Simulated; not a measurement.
# Run report: AlSiNH$_{5}$OF, molecular dynamics (part 1 of 4)

- system: AlSiNH$_{5}$OF
- method: RKS PBE-D4/STO-3G

It belongs to a series of runs on one base structure; here: dynamics from the last frame of an earlier run. Figures and captions count atoms from 1; the log counts them from 0 in places.

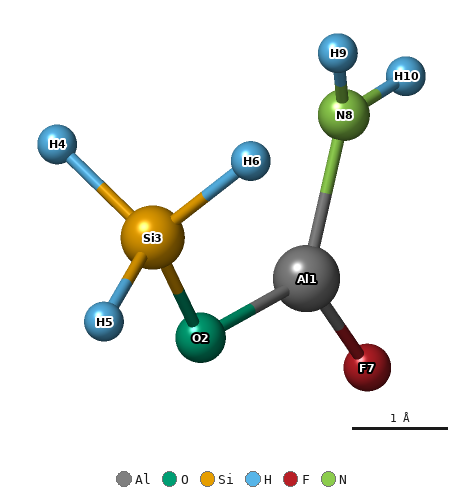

Figure 1. The structure as given in the input (ball-and-stick view, seen at a tilt; atoms are numbered from 1 in the order of the input). Sticks mark near contacts. Bond lengths as drawn: Al–F 1.66 Å, Al–N 1.77 Å, Al–O 1.71 Å, H–N 1.03 to 1.09 Å, H–Si 1.44 to 1.45 Å and O–Si 1.70 Å.

Results in brief:

| quantity | value |
| --- | --- |
| outcome | finished |
| mean temperature over the second half | 968 K |
| trajectory | 100 steps, 50 fs |
| ensemble | nvt_langevin |
| temperature in the input | 2000.0 K |
| time step | 0.5 fs |
| potential energy (last step) | −20538.3947 eV |
| mean-field energy (last step) | −20538.1813 eV |
| largest force (length of the vector) (last step) | 4.352 eV/Å |
| hardware | 1 thread of Arm Neoverse V2, 24 GiB of memory available, shared host |
| wall time | 2.9 min |
| peak memory | 0.091 GiB |

Remarks:

So short a trajectory is not equilibrated. The logged temperature at the start can lie below the typed one, since it is counted over all degrees of freedom. The temperature stays far from the 2000 K of the thermostat over the second half: the run isn't equilibrated.

Input file:
```yaml
crystal:
  periodic: [false, false, false]
  atoms:
    - { symbol: Al, position_ang: [0.013829, 0.012687, 0.047943] }
    - { symbol: O, position_ang: [0.135649, -0.475353, 1.681741] }
    - { symbol: Si, position_ang: [-1.317798, -0.606126, 2.552813] }
    - { symbol: H, position_ang: [-2.114836, -1.790888, 2.336938] }
    - { symbol: H, position_ang: [-0.900707, -0.55118, 3.940653] }
    - { symbol: H, position_ang: [-2.283383, 0.465045, 2.372915] }
    - { symbol: F, position_ang: [1.349793, 0.262003, -0.896555] }
    - { symbol: "N", position_ang: [-1.593156, 0.150173, -0.67524] }
    - { symbol: H, position_ang: [-2.49635, 0.306702, -0.216293] }
    - { symbol: H, position_ang: [-1.665773, 0.389949, -1.733963] }
basis:
  gaussian: { orbitals: STO-3G }
hamiltonian:
  xc: pbe
  dispersion: d4
md:
  timestep: 0.5
  n_steps: 100
  ensemble: nvt_langevin
  temperature: 2000.0
  initial_velocities: maxwell_boltzmann
  seed: 711099
  friction: 0.005
```

Run as:
```bash
dft run input.yaml --threads 1 --pin off --max-ram 2048MiB --backend cpu --events-out ev --progress --plain --runs-dir out
```

What the program printed:
```
Engine: dft, aarch64-unknown-linux-gnu
Functional definition: PBE
  parameter kappa = 0.804
  parameter beta = 0.06672455060314922
  exchange = pbe_x(kappa = kappa, mu = beta*pi^2/3)
  correlation = pbe_c(beta = beta)
523 factors; integrals over basis functions are off by at most 2.1e-5 eV
mean field evaluation 1: about -20533.4307 eV, gradient 4.1e1 eV
mean field evaluation 2: about -20521.6726 eV, gradient 7.7e1 eV
mean field evaluation 4: about -20539.0182 eV, gradient 5.9e0 eV
mean field evaluation 8: about -20539.0647 eV, gradient 1.0e-1 eV
mean field -20539.06478237 eV, -754.7967088739 hartree, gradient 1.6e-5 eV, S^2 0.000000; 0 other end points of the search recorded, 0 dependent functions left out
the calculation of the forces begins
reference -20539.06480460 eV, -754.7967096908 hartree; 28, 28 occupied and 10, 10 virtual orbitals, 523 factors
md step     0: t =     0.00 fs  T =  1800.0 K  F+E_penalty+E_count = -20539.27070307 eV  E_kin = 2.326680 eV  (23 SCF iters)
these checks for a lower state are left out or cut short: starts, cluster_reference, orbital_swaps, neighbouring_geometries, increment
523 factors; integrals over basis functions are off by at most 2.1e-5 eV
mean field evaluation 16: about -20539.0012 eV, gradient 1.5e0 eV
mean field -20538.95101399 eV, -754.7925279632 hartree, gradient 1.5e-5 eV, S^2 0.000000; 0 other end points of the search recorded, 0 dependent functions left out
the calculation of the forces begins
reference -20538.95103621 eV, -754.7925287798 hartree; 28, 28 occupied and 10, 10 virtual orbitals, 523 factors
md step     1: t =     0.50 fs  T =  1636.0 K  F+E_penalty+E_count = -20539.15706967 eV  E_kin = 2.114692 eV  (27 SCF iters, 3 dispersion substeps)
[... from here on the SCF iterations and repeated set-up lines of each step are left out, up to the last step ...]
md step     2: t =     1.00 fs  T =  1493.6 K  F+E_penalty+E_count = -20538.94367854 eV  E_kin = 1.930651 eV  (27 SCF iters, 3 dispersion substeps)
md step     3: t =     1.50 fs  T =  1287.1 K  F+E_penalty+E_count = -20538.72915161 eV  E_kin = 1.663752 eV  (27 SCF iters, 3 dispersion substeps)
md step     4: t =     2.00 fs  T =  1195.6 K  F+E_penalty+E_count = -20538.61798512 eV  E_kin = 1.545410 eV  (28 SCF iters, 3 dispersion substeps)
md step     5: t =     2.50 fs  T =  1115.8 K  F+E_penalty+E_count = -20538.62910881 eV  E_kin = 1.442271 eV  (28 SCF iters, 3 dispersion substeps)
md step     6: t =     3.00 fs  T =  1189.0 K  F+E_penalty+E_count = -20538.68872593 eV  E_kin = 1.536876 eV  (28 SCF iters, 3 dispersion substeps)
md step     7: t =     3.50 fs  T =  1310.9 K  F+E_penalty+E_count = -20538.71632027 eV  E_kin = 1.694521 eV  (27 SCF iters, 3 dispersion substeps)
md step     8: t =     4.00 fs  T =  1290.8 K  F+E_penalty+E_count = -20538.67039604 eV  E_kin = 1.668525 eV  (27 SCF iters, 3 dispersion substeps)
md step     9: t =     4.50 fs  T =  1214.7 K  F+E_penalty+E_count = -20538.55747384 eV  E_kin = 1.570089 eV  (28 SCF iters, 3 dispersion substeps)
md step    10: t =     5.00 fs  T =  1070.0 K  F+E_penalty+E_count = -20538.42026271 eV  E_kin = 1.383039 eV  (28 SCF iters, 3 dispersion substeps)
md step    11: t =     5.50 fs  T =   977.6 K  F+E_penalty+E_count = -20538.29104679 eV  E_kin = 1.263709 eV  (28 SCF iters, 3 dispersion substeps)
md step    12: t =     6.00 fs  T =   915.1 K  F+E_penalty+E_count = -20538.18031349 eV  E_kin = 1.182891 eV  (28 SCF iters, 3 dispersion substeps)
md step    13: t =     6.50 fs  T =   878.2 K  F+E_penalty+E_count = -20538.11175510 eV  E_kin = 1.135180 eV  (27 SCF iters, 3 dispersion substeps)
md step    14: t =     7.00 fs  T =   901.7 K  F+E_penalty+E_count = -20538.09756342 eV  E_kin = 1.165582 eV  (28 SCF iters, 3 dispersion substeps)
md step    15: t =     7.50 fs  T =   957.0 K  F+E_penalty+E_count = -20538.12448025 eV  E_kin = 1.237019 eV  (27 SCF iters, 3 dispersion substeps)
md step    16: t =     8.00 fs  T =  1012.5 K  F+E_penalty+E_count = -20538.18909742 eV  E_kin = 1.308712 eV  (25 SCF iters, 3 dispersion substeps)
md step    17: t =     8.50 fs  T =  1077.1 K  F+E_penalty+E_count = -20538.27919701 eV  E_kin = 1.392234 eV  (27 SCF iters, 3 dispersion substeps)
md step    18: t =     9.00 fs  T =  1183.4 K  F+E_penalty+E_count = -20538.36221336 eV  E_kin = 1.529701 eV  (26 SCF iters, 3 dispersion substeps)
md step    19: t =     9.50 fs  T =  1241.7 K  F+E_penalty+E_count = -20538.39687228 eV  E_kin = 1.604996 eV  (26 SCF iters, 3 dispersion substeps)
md step    20: t =    10.00 fs  T =  1225.0 K  F+E_penalty+E_count = -20538.34694417 eV  E_kin = 1.583480 eV  (27 SCF iters, 3 dispersion substeps)
md step    21: t =    10.50 fs  T =  1125.4 K  F+E_penalty+E_count = -20538.21270132 eV  E_kin = 1.454683 eV  (25 SCF iters, 3 dispersion substeps)
md step    22: t =    11.00 fs  T =  1040.2 K  F+E_penalty+E_count = -20538.06881933 eV  E_kin = 1.344609 eV  (28 SCF iters, 3 dispersion substeps)
md step    23: t =    11.50 fs  T =  1072.6 K  F+E_penalty+E_count = -20538.02569483 eV  E_kin = 1.386440 eV  (27 SCF iters, 3 dispersion substeps)
md step    24: t =    12.00 fs  T =  1141.4 K  F+E_penalty+E_count = -20538.12423384 eV  E_kin = 1.475420 eV  (28 SCF iters, 3 dispersion substeps)
md step    25: t =    12.50 fs  T =  1177.5 K  F+E_penalty+E_count = -20538.28250784 eV  E_kin = 1.521989 eV  (27 SCF iters, 3 dispersion substeps)
md step    26: t =    13.00 fs  T =  1303.1 K  F+E_penalty+E_count = -20538.37398004 eV  E_kin = 1.684409 eV  (28 SCF iters, 3 dispersion substeps)
md step    27: t =    13.50 fs  T =  1257.6 K  F+E_penalty+E_count = -20538.33864277 eV  E_kin = 1.625527 eV  (27 SCF iters, 3 dispersion substeps)
md step    28: t =    14.00 fs  T =  1179.3 K  F+E_penalty+E_count = -20538.20968396 eV  E_kin = 1.524317 eV  (27 SCF iters, 3 dispersion substeps)
md step    29: t =    14.50 fs  T =  1054.1 K  F+E_penalty+E_count = -20538.03944403 eV  E_kin = 1.362473 eV  (28 SCF iters, 3 dispersion substeps)
md step    30: t =    15.00 fs  T =   990.1 K  F+E_penalty+E_count = -20537.86949190 eV  E_kin = 1.279749 eV  (29 SCF iters, 3 dispersion substeps)
md step    31: t =    15.50 fs  T =   846.6 K  F+E_penalty+E_count = -20537.74620043 eV  E_kin = 1.094260 eV  (28 SCF iters, 3 dispersion substeps)
md step    32: t =    16.00 fs  T =   812.7 K  F+E_penalty+E_count = -20537.69982498 eV  E_kin = 1.050455 eV  (28 SCF iters, 3 dispersion substeps)
md step    33: t =    16.50 fs  T =   770.9 K  F+E_penalty+E_count = -20537.73095333 eV  E_kin = 0.996487 eV  (28 SCF iters, 3 dispersion substeps)
md step    34: t =    17.00 fs  T =   775.7 K  F+E_penalty+E_count = -20537.82841058 eV  E_kin = 1.002734 eV  (28 SCF iters, 3 dispersion substeps)
md step    35: t =    17.50 fs  T =   908.5 K  F+E_penalty+E_count = -20537.98673382 eV  E_kin = 1.174332 eV  (25 SCF iters, 3 dispersion substeps)
md step    36: t =    18.00 fs  T =  1040.0 K  F+E_penalty+E_count = -20538.17102465 eV  E_kin = 1.344240 eV  (28 SCF iters, 3 dispersion substeps)
md step    37: t =    18.50 fs  T =  1153.0 K  F+E_penalty+E_count = -20538.31527967 eV  E_kin = 1.490354 eV  (28 SCF iters, 3 dispersion substeps)
md step    38: t =    19.00 fs  T =  1160.2 K  F+E_penalty+E_count = -20538.37007345 eV  E_kin = 1.499657 eV  (28 SCF iters, 3 dispersion substeps)
md step    39: t =    19.50 fs  T =  1151.6 K  F+E_penalty+E_count = -20538.31246571 eV  E_kin = 1.488607 eV  (27 SCF iters, 3 dispersion substeps)
md step    40: t =    20.00 fs  T =  1030.3 K  F+E_penalty+E_count = -20538.15522832 eV  E_kin = 1.331776 eV  (27 SCF iters, 3 dispersion substeps)
md step    41: t =    20.50 fs  T =   899.5 K  F+E_penalty+E_count = -20537.95574920 eV  E_kin = 1.162697 eV  (27 SCF iters, 3 dispersion substeps)
md step    42: t =    21.00 fs  T =   781.9 K  F+E_penalty+E_count = -20537.80065671 eV  E_kin = 1.010620 eV  (27 SCF iters, 3 dispersion substeps)
md step    43: t =    21.50 fs  T =   745.2 K  F+E_penalty+E_count = -20537.74516657 eV  E_kin = 0.963201 eV  (28 SCF iters, 3 dispersion substeps)
md step    44: t =    22.00 fs  T =   719.9 K  F+E_penalty+E_count = -20537.75038990 eV  E_kin = 0.930506 eV  (27 SCF iters, 3 dispersion substeps)
md step    45: t =    22.50 fs  T =   725.3 K  F+E_penalty+E_count = -20537.74870459 eV  E_kin = 0.937469 eV  (29 SCF iters, 3 dispersion substeps)
md step    46: t =    23.00 fs  T =   629.5 K  F+E_penalty+E_count = -20537.71872798 eV  E_kin = 0.813756 eV  (29 SCF iters, 3 dispersion substeps)
md step    47: t =    23.50 fs  T =   598.4 K  F+E_penalty+E_count = -20537.68339995 eV  E_kin = 0.773516 eV  (29 SCF iters, 3 dispersion substeps)
md step    48: t =    24.00 fs  T =   578.9 K  F+E_penalty+E_count = -20537.66398228 eV  E_kin = 0.748307 eV  (29 SCF iters, 3 dispersion substeps)
md step    49: t =    24.50 fs  T =   607.7 K  F+E_penalty+E_count = -20537.68352549 eV  E_kin = 0.785510 eV  (29 SCF iters, 3 dispersion substeps)
md step    50: t =    25.00 fs  T =   619.9 K  F+E_penalty+E_count = -20537.74817219 eV  E_kin = 0.801234 eV  (29 SCF iters, 3 dispersion substeps)
md step    51: t =    25.50 fs  T =   702.1 K  F+E_penalty+E_count = -20537.85373479 eV  E_kin = 0.907560 eV  (29 SCF iters, 3 dispersion substeps)
md step    52: t =    26.00 fs  T =   787.2 K  F+E_penalty+E_count = -20537.99169395 eV  E_kin = 1.017532 eV  (29 SCF iters, 3 dispersion substeps)
md step    53: t =    26.50 fs  T =   872.7 K  F+E_penalty+E_count = -20538.15150920 eV  E_kin = 1.127999 eV  (26 SCF iters, 3 dispersion substeps)
md step    54: t =    27.00 fs  T =   993.4 K  F+E_penalty+E_count = -20538.31461964 eV  E_kin = 1.284070 eV  (28 SCF iters, 3 dispersion substeps)
md step    55: t =    27.50 fs  T =  1106.9 K  F+E_penalty+E_count = -20538.45564832 eV  E_kin = 1.430820 eV  (28 SCF iters, 3 dispersion substeps)
md step    56: t =    28.00 fs  T =  1222.8 K  F+E_penalty+E_count = -20538.54728916 eV  E_kin = 1.580610 eV  (27 SCF iters, 3 dispersion substeps)
md step    57: t =    28.50 fs  T =  1214.3 K  F+E_penalty+E_count = -20538.55841716 eV  E_kin = 1.569665 eV  (28 SCF iters, 3 dispersion substeps)
md step    58: t =    29.00 fs  T =  1104.2 K  F+E_penalty+E_count = -20538.48195965 eV  E_kin = 1.427239 eV  (28 SCF iters, 3 dispersion substeps)
md step    59: t =    29.50 fs  T =  1025.1 K  F+E_penalty+E_count = -20538.33626061 eV  E_kin = 1.325069 eV  (27 SCF iters, 3 dispersion substeps)
md step    60: t =    30.00 fs  T =   905.3 K  F+E_penalty+E_count = -20538.18305115 eV  E_kin = 1.170130 eV  (27 SCF iters, 3 dispersion substeps)
md step    61: t =    30.50 fs  T =   927.0 K  F+E_penalty+E_count = -20538.11083150 eV  E_kin = 1.198275 eV  (28 SCF iters, 3 dispersion substeps)
md step    62: t =    31.00 fs  T =   921.7 K  F+E_penalty+E_count = -20538.13277649 eV  E_kin = 1.191405 eV  (26 SCF iters, 3 dispersion substeps)
md step    63: t =    31.50 fs  T =  1003.2 K  F+E_penalty+E_count = -20538.19592181 eV  E_kin = 1.296771 eV  (27 SCF iters, 3 dispersion substeps)
md step    64: t =    32.00 fs  T =  1039.0 K  F+E_penalty+E_count = -20538.22173424 eV  E_kin = 1.343028 eV  (26 SCF iters, 3 dispersion substeps)
md step    65: t =    32.50 fs  T =   924.9 K  F+E_penalty+E_count = -20538.18405913 eV  E_kin = 1.195480 eV  (29 SCF iters, 3 dispersion substeps)
md step    66: t =    33.00 fs  T =   907.0 K  F+E_penalty+E_count = -20538.11049427 eV  E_kin = 1.172443 eV  (28 SCF iters, 3 dispersion substeps)
md step    67: t =    33.50 fs  T =   836.7 K  F+E_penalty+E_count = -20538.02882762 eV  E_kin = 1.081525 eV  (29 SCF iters, 3 dispersion substeps)
md step    68: t =    34.00 fs  T =   733.0 K  F+E_penalty+E_count = -20537.95172133 eV  E_kin = 0.947484 eV  (28 SCF iters, 3 dispersion substeps)
md step    69: t =    34.50 fs  T =   687.1 K  F+E_penalty+E_count = -20537.89116773 eV  E_kin = 0.888164 eV  (29 SCF iters, 3 dispersion substeps)
md step    70: t =    35.00 fs  T =   658.7 K  F+E_penalty+E_count = -20537.86256422 eV  E_kin = 0.851430 eV  (28 SCF iters, 3 dispersion substeps)
md step    71: t =    35.50 fs  T =   650.2 K  F+E_penalty+E_count = -20537.87515110 eV  E_kin = 0.840513 eV  (27 SCF iters, 3 dispersion substeps)
md step    72: t =    36.00 fs  T =   653.0 K  F+E_penalty+E_count = -20537.92053206 eV  E_kin = 0.844054 eV  (25 SCF iters, 3 dispersion substeps)
md step    73: t =    36.50 fs  T =   715.5 K  F+E_penalty+E_count = -20537.99882229 eV  E_kin = 0.924887 eV  (28 SCF iters, 3 dispersion substeps)
md step    74: t =    37.00 fs  T =   794.4 K  F+E_penalty+E_count = -20538.10063475 eV  E_kin = 1.026902 eV  (28 SCF iters, 3 dispersion substeps)
md step    75: t =    37.50 fs  T =   873.5 K  F+E_penalty+E_count = -20538.19449707 eV  E_kin = 1.129100 eV  (27 SCF iters, 3 dispersion substeps)
md step    76: t =    38.00 fs  T =   975.9 K  F+E_penalty+E_count = -20538.25479073 eV  E_kin = 1.261467 eV  (28 SCF iters, 3 dispersion substeps)
md step    77: t =    38.50 fs  T =   939.7 K  F+E_penalty+E_count = -20538.26199978 eV  E_kin = 1.214640 eV  (27 SCF iters, 3 dispersion substeps)
md step    78: t =    39.00 fs  T =   957.9 K  F+E_penalty+E_count = -20538.22677913 eV  E_kin = 1.238146 eV  (27 SCF iters, 3 dispersion substeps)
md step    79: t =    39.50 fs  T =   896.1 K  F+E_penalty+E_count = -20538.19236495 eV  E_kin = 1.158335 eV  (29 SCF iters, 3 dispersion substeps)
md step    80: t =    40.00 fs  T =   917.5 K  F+E_penalty+E_count = -20538.20172828 eV  E_kin = 1.185923 eV  (27 SCF iters, 3 dispersion substeps)
md step    81: t =    40.50 fs  T =   890.4 K  F+E_penalty+E_count = -20538.22221435 eV  E_kin = 1.150929 eV  (27 SCF iters, 3 dispersion substeps)
md step    82: t =    41.00 fs  T =   865.2 K  F+E_penalty+E_count = -20538.21528434 eV  E_kin = 1.118349 eV  (27 SCF iters, 3 dispersion substeps)
md step    83: t =    41.50 fs  T =   880.4 K  F+E_penalty+E_count = -20538.17456474 eV  E_kin = 1.138014 eV  (26 SCF iters, 3 dispersion substeps)
md step    84: t =    42.00 fs  T =   835.1 K  F+E_penalty+E_count = -20538.12678771 eV  E_kin = 1.079426 eV  (27 SCF iters, 3 dispersion substeps)
md step    85: t =    42.50 fs  T =   789.6 K  F+E_penalty+E_count = -20538.10550846 eV  E_kin = 1.020621 eV  (27 SCF iters, 3 dispersion substeps)
md step    86: t =    43.00 fs  T =   796.6 K  F+E_penalty+E_count = -20538.11868801 eV  E_kin = 1.029702 eV  (27 SCF iters, 3 dispersion substeps)
md step    87: t =    43.50 fs  T =   791.4 K  F+E_penalty+E_count = -20538.15713407 eV  E_kin = 1.023006 eV  (28 SCF iters, 3 dispersion substeps)
md step    88: t =    44.00 fs  T =   854.2 K  F+E_penalty+E_count = -20538.22447331 eV  E_kin = 1.104100 eV  (29 SCF iters, 3 dispersion substeps)
md step    89: t =    44.50 fs  T =   926.5 K  F+E_penalty+E_count = -20538.33247233 eV  E_kin = 1.197558 eV  (28 SCF iters, 3 dispersion substeps)
md step    90: t =    45.00 fs  T =  1092.4 K  F+E_penalty+E_count = -20538.47294321 eV  E_kin = 1.412079 eV  (27 SCF iters, 3 dispersion substeps)
md step    91: t =    45.50 fs  T =  1204.8 K  F+E_penalty+E_count = -20538.62174660 eV  E_kin = 1.557268 eV  (24 SCF iters, 3 dispersion substeps)
md step    92: t =    46.00 fs  T =  1369.5 K  F+E_penalty+E_count = -20538.75846896 eV  E_kin = 1.770203 eV  (27 SCF iters, 3 dispersion substeps)
md step    93: t =    46.50 fs  T =  1403.4 K  F+E_penalty+E_count = -20538.86236445 eV  E_kin = 1.814080 eV  (28 SCF iters, 3 dispersion substeps)
md step    94: t =    47.00 fs  T =  1439.6 K  F+E_penalty+E_count = -20538.91632180 eV  E_kin = 1.860774 eV  (27 SCF iters, 3 dispersion substeps)
md step    95: t =    47.50 fs  T =  1396.9 K  F+E_penalty+E_count = -20538.90914860 eV  E_kin = 1.805599 eV  (27 SCF iters, 3 dispersion substeps)
md step    96: t =    48.00 fs  T =  1366.4 K  F+E_penalty+E_count = -20538.84575034 eV  E_kin = 1.766176 eV  (28 SCF iters, 3 dispersion substeps)
md step    97: t =    48.50 fs  T =  1269.7 K  F+E_penalty+E_count = -20538.74420156 eV  E_kin = 1.641233 eV  (27 SCF iters, 3 dispersion substeps)
md step    98: t =    49.00 fs  T =  1259.2 K  F+E_penalty+E_count = -20538.62836029 eV  E_kin = 1.627587 eV  (27 SCF iters, 3 dispersion substeps)
md step    99: t =    49.50 fs  T =  1242.0 K  F+E_penalty+E_count = -20538.50781548 eV  E_kin = 1.605359 eV  (27 SCF iters, 3 dispersion substeps)
these checks for a lower state are left out or cut short: starts, cluster_reference, orbital_swaps, neighbouring_geometries, increment
523 factors; integrals over basis functions are off by at most 2.9e-5 eV
mean field evaluation 800: about -20538.1813 eV, gradient 2.6e-5 eV
mean field -20538.18125299 eV, -754.7642397682 hartree, gradient 2.6e-5 eV, S^2 0.000000; 0 other end points of the search recorded, 0 dependent functions left out
the calculation of the forces begins
reference -20538.18127507 eV, -754.7642405795 hartree; 28, 28 occupied and 10, 10 virtual orbitals, 523 factors
523 factors; integrals over basis functions are off by at most 2.9e-5 eV
mean field -20538.18125299 eV, -754.7642397682 hartree, gradient 2.6e-5 eV, S^2 0.000000; 1 other end points of the search recorded, 0 dependent functions left out
the calculation of the forces begins
reference -20538.18127507 eV, -754.7642405795 hartree; 28, 28 occupied and 10, 10 virtual orbitals, 523 factors
md step   100: t =    50.00 fs  T =  1126.2 K  F+E_penalty+E_count = -20538.39462927 eV  E_kin = 1.455777 eV  (25 SCF iters, 3 dispersion substeps)
```

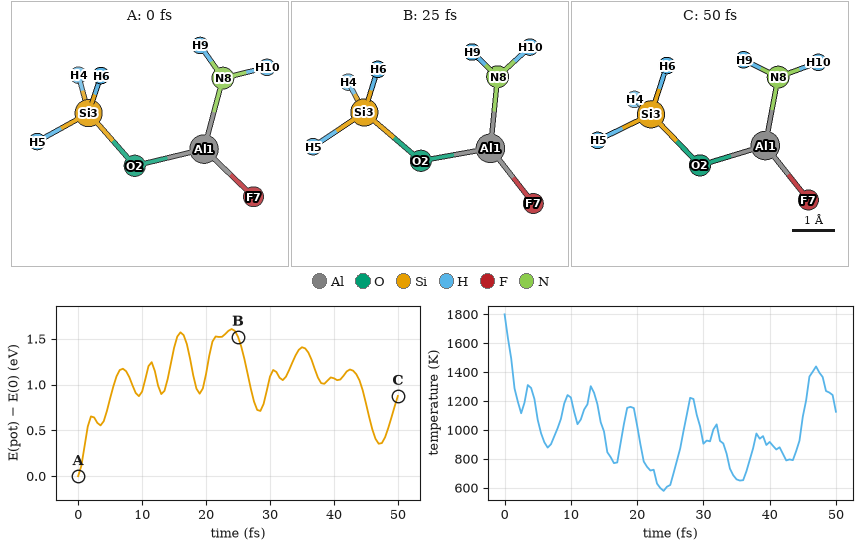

Figure 2. Frames of the molecular dynamics (ball-and-stick, seen at a tilt) above the curves, on which the letters mark them. The trajectory kept here has 101 frames over 50 fs. The temperature starts at 1800 K, ranges from 579 to 1800 K and averages 968 K over the second half. The potential energy ends 0.876 eV above its first value. After an unweighted best fit of the last frame on the first, the root-mean-square displacement is 0.30 Å, and H9 has moved furthest (0.50 Å).
